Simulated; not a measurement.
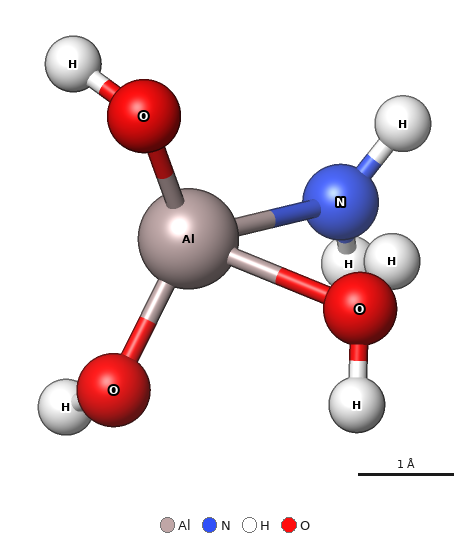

Figure 1. The input geometry (ball-and-stick view, seen at a tilt). Sticks mark near contacts. Bond lengths as drawn: Al–N 2.27 Å, Al–O 1.78 to 2.08 Å, H–N 1.06 Å and H–O 1.01 Å.

**AlNH6O3: geometry relaxation**

The run: geometry relaxation of AlNH6O3. Method and program: RKS CAM-B3LYP-D4/6-31G*.

The input holds or restrains some coordinates. It belongs to a series of runs on one base structure; here: pulled along the bonds that form and break, towards end B.

What the program printed:
```
The last accepted step is kept in [file] (removed where the run ends without a failure and the disk answers)
Engine: dft, aarch64-unknown-linux-gnu
Functional definition: CAM-B3LYP
  parameter alpha = 0.19
  parameter beta = 0.46
  parameter omega = 0.33/bohr
  parameter ac = 0.81
  exchange = (1 - alpha - beta)*b88_x + beta*b88_x_sr(omega) + alpha*exact_x + beta*exact_x_lr(omega)
  correlation = (1 - ac)*vwn5_c + ac*lyp_c
940 factors; integrals over basis functions are off by at most 7.0e-4 eV
368 factors; integrals over basis functions are off by at most 4.2e-7 eV
mean field evaluation 1: about -14311.4437 eV, gradient 8.6e1 eV
mean field evaluation 2: about -14300.9812 eV, gradient 1.2e2 eV
mean field evaluation 4: about -14324.8262 eV, gradient 4.3e0 eV
mean field evaluation 8: about -14324.8734 eV, gradient 3.3e-1 eV
mean field evaluation 16: about -14324.8736 eV, gradient 5.4e-5 eV
mean field -14324.87364447 eV, -526.4293966861 hartree, gradient 5.4e-5 eV, S^2 0.000000; 0 other end points of the search recorded, 0 dependent functions left out
the calculation of the forces begins
reference -14324.87377519 eV, -526.4294014902 hartree; 25, 25 occupied and 66, 66 virtual orbitals, 940 factors
relax step   1: F+E_penalty+E_count = -14325.02637999 eV  Δ(F+E_penalty+E_count) = +0.000e0 eV  max|allowed force component| = 4.051e0 eV/Å  E_restraint = 24.42577400 eV  max|allowed force component, restraints' pulls added| = 2.485e1 eV/Å  Δτ_max = 0.0000 Å  (28 SCF iters, accepted)
  distance Al 0 - O 8 = 2.0800 Å
  distance H 10 - N 1 = 1.3490 Å
  distance Al 0 - N 1 = 2.2700 Å
  distance H 10 - O 8 = 1.3542 Å
these checks for a lower state are left out or cut short: starts, cluster_reference, orbital_swaps, neighbouring_geometries, increment
940 factors; integrals over basis functions are off by at most 5.6e-4 eV
368 factors; integrals over basis functions are off by at most 4.4e-7 eV
mean field -14325.29687051 eV, -526.4449499564 hartree, gradient 5.1e-6 eV, S^2 0.000000; 0 other end points of the search recorded, 0 dependent functions left out
[... from here on the field's lines of each further geometry are left out, up to the last ...]
relax step   2: F+E_penalty+E_count = -14325.44804889 eV  Δ(F+E_penalty+E_count) = -4.217e-1 eV  max|allowed force component| = 4.516e0 eV/Å  E_restraint = 9.80289586 eV  max|allowed force component, restraints' pulls added| = 1.627e1 eV/Å  Δτ_max = 0.1947 Å  (37 SCF iters, accepted)
relax step   3: F+E_penalty+E_count = -14326.00134413 eV  Δ(F+E_penalty+E_count) = -5.533e-1 eV  max|allowed force component| = 3.791e0 eV/Å  E_restraint = 2.24626428 eV  max|allowed force component, restraints' pulls added| = 7.370e0 eV/Å  Δτ_max = 0.1938 Å  (31 SCF iters, accepted)
relax step   4: F+E_penalty+E_count = -14326.32021451 eV  Δ(F+E_penalty+E_count) = -3.189e-1 eV  max|allowed force component| = 2.797e0 eV/Å  E_restraint = 0.18634917 eV  max|allowed force component, restraints' pulls added| = 2.213e0 eV/Å  Δτ_max = 0.1948 Å  (31 SCF iters, accepted)
relax step   5: F+E_penalty+E_count = -14326.43209275 eV  Δ(F+E_penalty+E_count) = -1.119e-1 eV  max|allowed force component| = 5.565e0 eV/Å  E_restraint = 0.01994846 eV  max|allowed force component, restraints' pulls added| = 5.494e0 eV/Å  Δτ_max = 0.1998 Å  (30 SCF iters, accepted)
relax step   6: F+E_penalty+E_count = -14326.71687452 eV  Δ(F+E_penalty+E_count) = -2.848e-1 eV  max|allowed force component| = 1.516e0 eV/Å  E_restraint = 0.01714354 eV  max|allowed force component, restraints' pulls added| = 1.402e0 eV/Å  Δτ_max = 0.1922 Å  (29 SCF iters, accepted)
relax step   7: F+E_penalty+E_count = -14326.80414427 eV  Δ(F+E_penalty+E_count) = -8.727e-2 eV  max|allowed force component| = 1.114e0 eV/Å  E_restraint = 0.02108275 eV  max|allowed force component, restraints' pulls added| = 5.943e-1 eV/Å  Δτ_max = 0.2000 Å  (29 SCF iters, accepted)
relax step   8: F+E_penalty+E_count = -14326.74652988 eV  Δ(F+E_penalty+E_count) = +5.761e-2 eV  max|allowed force component| = 1.495e0 eV/Å  E_restraint = 0.01568257 eV  max|allowed force component, restraints' pulls added| = 1.322e0 eV/Å  Δτ_max = 0.1951 Å  (29 SCF iters, rejected (line search))
relax step   9: F+E_penalty+E_count = -14326.83190442 eV  Δ(F+E_penalty+E_count) = -2.776e-2 eV  max|allowed force component| = 9.086e-1 eV/Å  E_restraint = 0.02491232 eV  max|allowed force component, restraints' pulls added| = 1.540e-1 eV/Å  Δτ_max = 0.0975 Å  (30 SCF iters, accepted)
relax step  10: F+E_penalty+E_count = -14326.84380208 eV  Δ(F+E_penalty+E_count) = -1.190e-2 eV  max|allowed force component| = 9.997e-1 eV/Å  E_restraint = 0.02620334 eV  max|allowed force component, restraints' pulls added| = 1.523e-1 eV/Å  Δτ_max = 0.1000 Å  (31 SCF iters, accepted)
the calculation of the forces begins
reference -14326.70068590 eV, -526.4965392205 hartree; 25, 25 occupied and 66, 66 virtual orbitals, 940 factors
relax step  11: F+E_penalty+E_count = -14326.84875130 eV  Δ(F+E_penalty+E_count) = -4.949e-3 eV  max|allowed force component| = 9.776e-1 eV/Å  E_restraint = 0.02661786 eV  max|allowed force component, restraints' pulls added| = 2.273e-2 eV/Å  Δτ_max = 0.1117 Å  (31 SCF iters, accepted)
  distance Al 0 - O 8 = 1.7509 Å
  distance H 10 - N 1 = 1.0373 Å
  distance Al 0 - N 1 = 3.0999 Å
  distance H 10 - O 8 = 2.2130 Å
940 factors; integrals over basis functions are off by at most 4.0e-4 eV
368 factors; integrals over basis functions are off by at most 4.4e-7 eV
mean field evaluation 96: about -14326.6879 eV, gradient 3.6e-1 eV
```

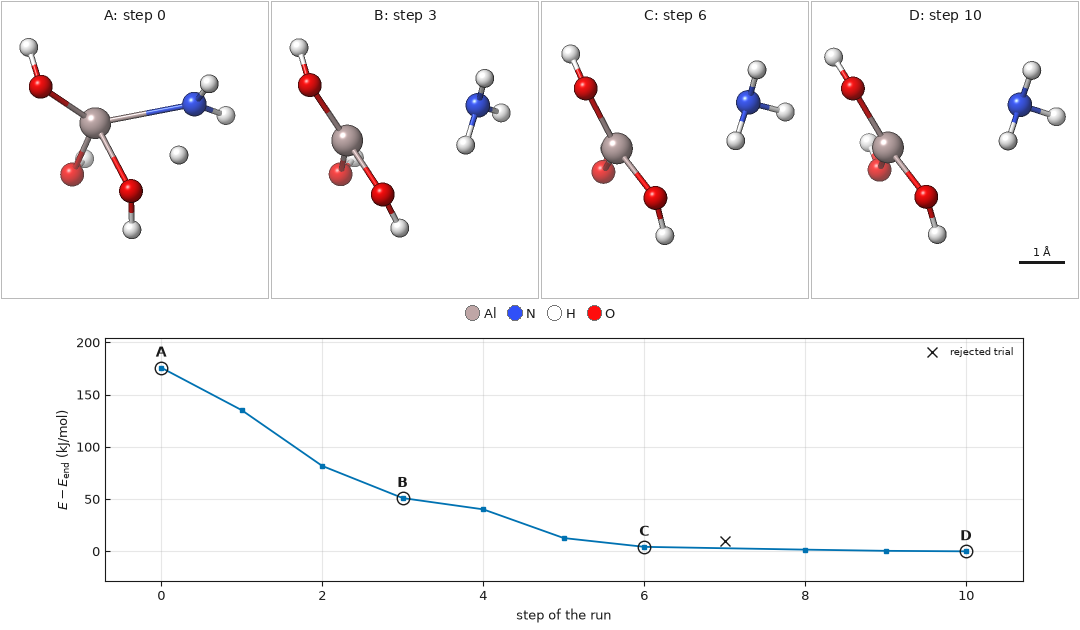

Figure 2. Frames of the restrained relaxation (ball-and-stick view, seen at a tilt) above the curves, on which the letters mark them (the first geometry is step 0 here and step 1 in the log).

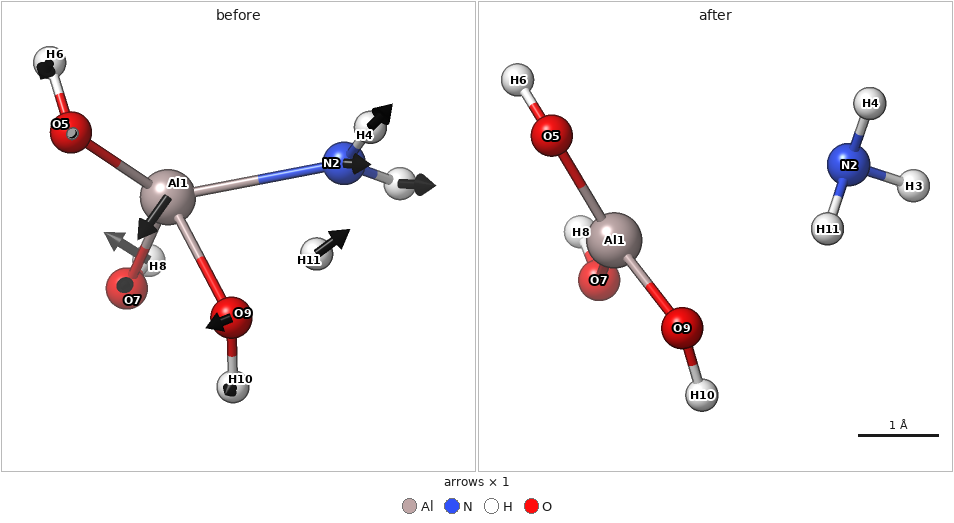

Figure 3. Before (left) and after (right) the restrained relaxation, at one scale (ball-and-stick view, seen at a tilt). The black arrows give the displacements, at true length. The energy falls by 175.8 kJ/mol in 10 geometry steps. The largest force component goes from 4.1 to 0.98 eV/Å. The line search rejected the trial step at point 7 (counted from 0) and went back. The largest move after the best rigid fit is that of Al1, 0.68 Å. By element the largest moves are Al 0.68 Å, H 0.67 Å, N 0.36 Å, O 0.35 Å. Distances before and after: Al1–N2 2.270 → 3.100 Å, Al1–O9 2.080 → 1.751 Å, N2–H11 1.349 → 1.037 Å, Al1–O5 1.780 → 1.698 Å. New bonds form: N2–H11 (1.35 → 1.04 Å). Among the angles that change: O7–Al1–O9 92.8° → 116.5°, Al1–O7–H8 109.5° → 123.0°, H3–N2–H4 120.0° → 108.2°. (Atoms are counted from 1 in the order of the input.)

```
mean field -14326.70055363 eV, -526.4965343594 hartree, gradient 1.0e-5 eV, S^2 0.000000; 1 other end points of the search recorded, 0 dependent functions left out
the calculation of the forces begins
reference -14326.70068590 eV, -526.4965392205 hartree; 25, 25 occupied and 66, 66 virtual orbitals, 940 factors
Total energy: -14326.84888357 eV, -526.5019853844 hartree
Atom 0 at    -0.146246     0.479961    -0.455960 Å, force    -0.046361     0.710127     0.977636 eV/Å
Atom 1 at    -0.019338     0.097633     2.617680 Å, force    -0.023971     0.731187    -0.807654 eV/Å
Atom 2 at    -0.780916    -0.019691     3.279016 Å, force     0.008680     0.004210    -0.004558 eV/Å
Atom 3 at     0.854275    -0.068108     3.107022 Å, force     0.010495    -0.011182     0.014219 eV/Å
Atom 4 at     1.407659    -0.068747    -0.863204 Å, force     0.009321    -0.013564    -0.006254 eV/Å
Atom 5 at     1.572186    -0.946559    -1.218979 Å, force     0.004908     0.010187     0.003663 eV/Å
Atom 6 at    -1.618679    -0.212215    -0.961391 Å, force     0.003111    -0.022730     0.008637 eV/Å
Atom 7 at    -1.713466    -1.145095    -1.175957 Å, force    -0.003734     0.020960    -0.014443 eV/Å
Atom 8 at    -0.243136     2.049041     0.314947 Å, force     0.037686    -0.750968    -0.458673 eV/Å
Atom 9 at    -1.130329     2.428879     0.337250 Å, force     0.008190     0.000738     0.000036 eV/Å
Atom 10 at    -0.018010     1.082802     2.293078 Å, force    -0.008325    -0.678964     0.287391 eV/Å
Dipole moment:    -0.221922    -0.427992     0.261732 e Å
```

Trajectory as extended XYZ (Å, eV, eV/Å), 10 of the 11 frames kept, from step=1 to step=11:
```
11
Properties=species:S:1:pos:R:3:forces:R:3 step=1 energy=-14325.02638
Al    0.0000    0.0000    0.0000   -0.0914   4.0509   0.7185
N     0.0000    0.0000    2.2700   -0.1197   2.0978  -1.6510
H    -0.8770   -0.2713    2.8000    1.9920   0.4119  -0.3193
H     0.8770    0.2713    2.8000   -1.5689  -1.4289  -0.2273
O     1.5415    0.0000   -0.8900   -0.8170  -2.5445   0.9122
H     1.8414   -0.9519   -1.0449   -0.2845   1.7939   0.1024
O    -1.5415    0.0000   -0.8900    0.0758  -2.7031   1.5206
H    -2.0512   -0.8467   -0.6815    0.6160   1.5432  -0.6835
O    -0.2602    1.9567    0.6559   -0.7932  -1.3393  -0.0924
H    -1.1988    2.2620    0.4419    1.7050  -0.7352   0.4022
H    -0.1672    1.2578    1.8121   -0.7141  -1.1468  -0.6824
11
Properties=species:S:1:pos:R:3:forces:R:3 step=2 energy=-14325.44805
Al   -0.0083    0.1169   -0.1555   -0.3152   4.3858   1.1841
N    -0.0070    0.0455    2.4077   -0.3411   3.5779  -4.5155
H    -0.8728   -0.2721    2.8301    0.7939   0.0483   1.0072
H     0.8827    0.2590    2.8336   -0.1631  -1.1582   1.2977
O     1.5568   -0.0130   -0.9008   -0.5993  -1.6230   0.5639
H     1.8393   -0.9466   -1.0437   -0.0161   0.9297  -0.0249
O    -1.5662   -0.0162   -0.9046   -0.0573  -1.9629   0.7261
H    -2.0486   -0.8447   -0.6827    0.1591   0.6909  -0.4970
O    -0.2553    1.9538    0.5007   -0.1991  -1.6541  -0.1931
H    -1.1959    2.2597    0.4365    1.1023  -0.5890  -0.1978
H    -0.1604    1.1357    1.9524   -0.3641  -2.6455   0.6493
11
Properties=species:S:1:pos:R:3:forces:R:3 step=3 energy=-14326.00134
Al   -0.0202    0.2436   -0.3017   -0.2076   3.6869   1.3366
N    -0.0133    0.0888    2.5010   -0.1581   1.7395  -3.7915
H    -0.8701   -0.2756    2.8600    0.3183  -0.3783   1.4065
H     0.8946    0.2401    2.8706    0.5054  -1.2303   1.7276
O     1.5579   -0.0269   -0.9006   -0.3114  -0.8166   0.2619
H     1.8385   -0.9428   -1.0438    0.0914   0.2547  -0.0689
O    -1.5797   -0.0383   -0.9113   -0.2821  -1.1651   0.0462
H    -2.0490   -0.8473   -0.6853   -0.1816  -0.1283  -0.2434
O    -0.2475    1.9541    0.3472   -0.0707  -1.1277  -0.1161
H    -1.1857    2.2501    0.4249    0.9755  -0.5542  -0.3699
H    -0.1615    1.0320    2.1125   -0.6792  -0.2805  -0.1892
11
Properties=species:S:1:pos:R:3:forces:R:3 step=4 energy=-14326.32021
Al   -0.0326    0.3782   -0.4420   -0.2101   1.6382   0.9410
N    -0.0162    0.0967    2.5682    0.3138   1.6649  -2.7971
H    -0.8627   -0.3057    2.9262    0.5606  -0.3197   1.1615
H     0.9213    0.1836    2.9410   -0.5639  -1.0742   1.0426
O     1.5595   -0.0364   -0.9053   -0.4719  -0.1792   0.1442
H     1.8331   -0.9480   -1.0414    0.0268  -0.0284  -0.0607
O    -1.6032   -0.0714   -0.9366    0.2019  -0.4320  -0.0557
H    -2.0524   -0.8761   -0.6835   -0.1189  -0.3521  -0.0760
O    -0.2309    1.9840    0.2436    0.0748  -0.3557   0.0389
H    -1.1597    2.2364    0.4035    0.5025  -0.2305  -0.3209
H    -0.1922    1.0364    2.1997   -0.3156  -0.3313  -0.0178
11
Properties=species:S:1:pos:R:3:forces:R:3 step=5 energy=-14326.43209
Al   -0.0536    0.5047   -0.5219   -0.7414   0.4952   1.0985
N    -0.0185    0.0543    2.5622   -5.5648   1.6872  -3.9346
H    -0.8080   -0.2646    3.1140    0.6795  -0.0015   0.3498
H     0.8426    0.0301    2.8932    4.7536  -0.5379   2.6204
O     1.5160   -0.0157   -0.8918   -0.0325  -0.0773  -0.0560
H     1.7615   -0.9381   -1.0111   -0.0556   0.0431  -0.0467
O    -1.5961   -0.1415   -0.9368    0.4068  -0.0622   0.0340
H    -1.9579   -0.9989   -0.6845    0.2182   0.1227  -0.0860
O    -0.1988    2.0741    0.2401   -0.0329  -0.5642  -0.3805
H    -1.1255    2.3537    0.3089    0.2164  -0.0237  -0.0694
H    -0.1977    1.0199    2.2012    0.1526  -1.0814   0.4704
11
Properties=species:S:1:pos:R:3:forces:R:3 step=7 energy=-14326.80414
Al   -0.1457    0.4977   -0.4823    0.0433   0.6136   0.8593
N     0.0047    0.0475    2.5910   -0.4875   0.8285  -1.1136
H    -0.7362   -0.1143    3.2719    0.3268   0.0432  -0.0161
H     0.9187   -0.0444    3.0137    0.0177  -0.0599   0.2142
O     1.4352   -0.0327   -0.7918    0.0361  -0.0961  -0.0128
H     1.6471   -0.9391   -1.0359   -0.0389   0.0627  -0.0208
O    -1.5875   -0.1694   -1.0987   -0.0722  -0.1441   0.1100
H    -1.8847   -1.0788   -0.9771    0.1244   0.1598  -0.0497
O    -0.2552    2.0668    0.2861   -0.0647  -0.7659  -0.4180
H    -1.1516    2.4271    0.2691    0.0322   0.0613   0.0303
H    -0.0808    1.0176    2.2275    0.0829  -0.7031   0.4172
11
Properties=species:S:1:pos:R:3:forces:R:3 step=8 energy=-14326.74653 accepted=F
Al   -0.1312    0.4794   -0.4952   -0.1382   0.7890   1.1204
N    -0.0984    0.1121    2.5840    0.5250   1.0238   0.1214
H    -0.7416    0.0162    3.3886    0.5371  -0.1243  -0.5403
H     0.8584   -0.1847    2.8923   -1.1812   0.5001  -0.2387
O     1.4464   -0.0311   -0.8576    0.0869  -0.2511   0.0097
H     1.6458   -0.9259   -1.1593   -0.0598   0.1987   0.0099
O    -1.5690   -0.2107   -1.0944   -0.1046  -0.3055   0.0472
H    -1.8121   -1.1443   -1.0164    0.1378   0.3420  -0.0420
O    -0.2385    2.0229    0.3335   -0.0708  -0.6462  -0.6662
H    -1.1303    2.3982    0.3344    0.1028  -0.0318   0.0171
H    -0.0655    1.1457    2.3635    0.1650  -1.4946   0.1614
11
Properties=species:S:1:pos:R:3:forces:R:3 step=9 energy=-14326.83190
Al   -0.1364    0.4899   -0.4800   -0.0099   0.6788   0.9086
N    -0.0336    0.0705    2.5925   -0.0826   0.7576  -0.8804
H    -0.7521   -0.0552    3.2997    0.0663   0.0097   0.0005
H     0.8763   -0.0762    3.0183   -0.0350  -0.0132   0.0462
O     1.4382   -0.0402   -0.8264    0.0186  -0.0981   0.0043
H     1.6282   -0.9331   -1.1314   -0.0217   0.0653  -0.0109
O    -1.5868   -0.1851   -1.0643   -0.0605  -0.1232   0.0664
H    -1.8247   -1.1172   -1.0070    0.0803   0.1210  -0.0349
O    -0.2409    2.0567    0.2934   -0.0148  -0.7320  -0.4259
H    -1.1373    2.4153    0.3213    0.0274   0.0235  -0.0001
H    -0.0668    1.0525    2.2573    0.0321  -0.6894   0.3263
11
Properties=species:S:1:pos:R:3:forces:R:3 step=10 energy=-14326.84380
Al   -0.1403    0.4824   -0.4666   -0.0429   0.7287   0.9997
N    -0.0383    0.0868    2.6062    0.0244   0.7185  -0.8025
H    -0.7720   -0.0204    3.2991   -0.0255   0.0051   0.0075
H     0.8521   -0.0917    3.0606    0.0007  -0.0063   0.0020
O     1.4267   -0.0620   -0.8262    0.0156  -0.0912  -0.0371
H     1.5978   -0.9215   -1.2248   -0.0147   0.0728   0.0234
O    -1.6011   -0.2007   -1.0152   -0.0355  -0.1523   0.0092
H    -1.7578   -1.1503   -1.0736    0.0408   0.1434  -0.0165
O    -0.2418    2.0495    0.3090    0.0427  -0.7438  -0.4743
H    -1.1275    2.4332    0.3213    0.0072  -0.0041   0.0046
H    -0.0336    1.0726    2.2837   -0.0128  -0.6707   0.2839
11
Properties=species:S:1:pos:R:3:forces:R:3 step=11 energy=-14326.84875
Al   -0.1462    0.4800   -0.4560   -0.0464   0.7101   0.9776
N    -0.0193    0.0976    2.6177   -0.0240   0.7312  -0.8077
H    -0.7809   -0.0197    3.2790    0.0087   0.0042  -0.0046
H     0.8543   -0.0681    3.1070    0.0105  -0.0112   0.0142
O     1.4077   -0.0687   -0.8632    0.0093  -0.0136  -0.0063
H     1.5722   -0.9466   -1.2190    0.0049   0.0102   0.0037
O    -1.6187   -0.2122   -0.9614    0.0031  -0.0227   0.0086
H    -1.7135   -1.1451   -1.1760   -0.0037   0.0210  -0.0144
O    -0.2431    2.0490    0.3149    0.0377  -0.7510  -0.4587
H    -1.1303    2.4289    0.3372    0.0082   0.0007   0.0000
H    -0.0180    1.0828    2.2931   -0.0083  -0.6790   0.2874
```

The run was set up as follows.

Input file:
```yaml
crystal:
  periodic: [false, false, false]
  atoms:
    - { symbol: Al, position_ang: [0.0, 0.0, 0.0] }
    - { symbol: "N", position_ang: [0.0, 0.0, 2.27] }
    - { symbol: H, position_ang: [-0.877, -0.2713, 2.8] }
    - { symbol: H, position_ang: [0.877, 0.2713, 2.8] }
    - { symbol: O, position_ang: [1.5415, 0.0, -0.89] }
    - { symbol: H, position_ang: [1.8414, -0.9519, -1.0449] }
    - { symbol: O, position_ang: [-1.5415, 0.0, -0.89] }
    - { symbol: H, position_ang: [-2.0512, -0.8467, -0.6815] }
    - { symbol: O, position_ang: [-0.2602, 1.9567, 0.6559] }
    - { symbol: H, position_ang: [-1.1988, 2.262, 0.4419] }
    - { symbol: H, position_ang: [-0.1672, 1.2578, 1.8121] }
basis:
  gaussian: { orbitals: "6-31G*" }
hamiltonian:
  xc: cam_b3lyp
  dispersion: d4
relax:
  f_tol: 0.15
  max_steps: 25
  restrain:
    - { distance: [0, 8], at: 1.78, k: 30.0 }
    - { distance: [10, 1], at: 1.06, k: 30.0 }
    - { distance: [0, 1], at: 3.12, k: 30.0 }
    - { distance: [10, 8], at: 2.21, k: 30.0 }
```

Launch command:
```bash
dft run input.yaml --threads 4 --pin off --max-ram 5120MiB --backend cpu --events-out ev --progress --plain --runs-dir out
```

Summary:

```json
{"quantity": "outcome", "value": "converged under the restraints of the input"}
{"quantity": "total energy", "value": "−14326.8489 eV"}
{"quantity": "mean-field energy", "value": "−14326.7007 eV"}
{"quantity": "largest force (length of the vector) at the end, held atoms and coordinates included", "value": "1.209 eV/Å"}
{"quantity": "hardware", "value": "4 threads of Arm Neoverse V2, 24 GiB of memory available, shared host"}
{"quantity": "wall time", "value": "17 s (CPU time 61 s)"}
{"quantity": "peak memory", "value": "0.22 GiB"}
```
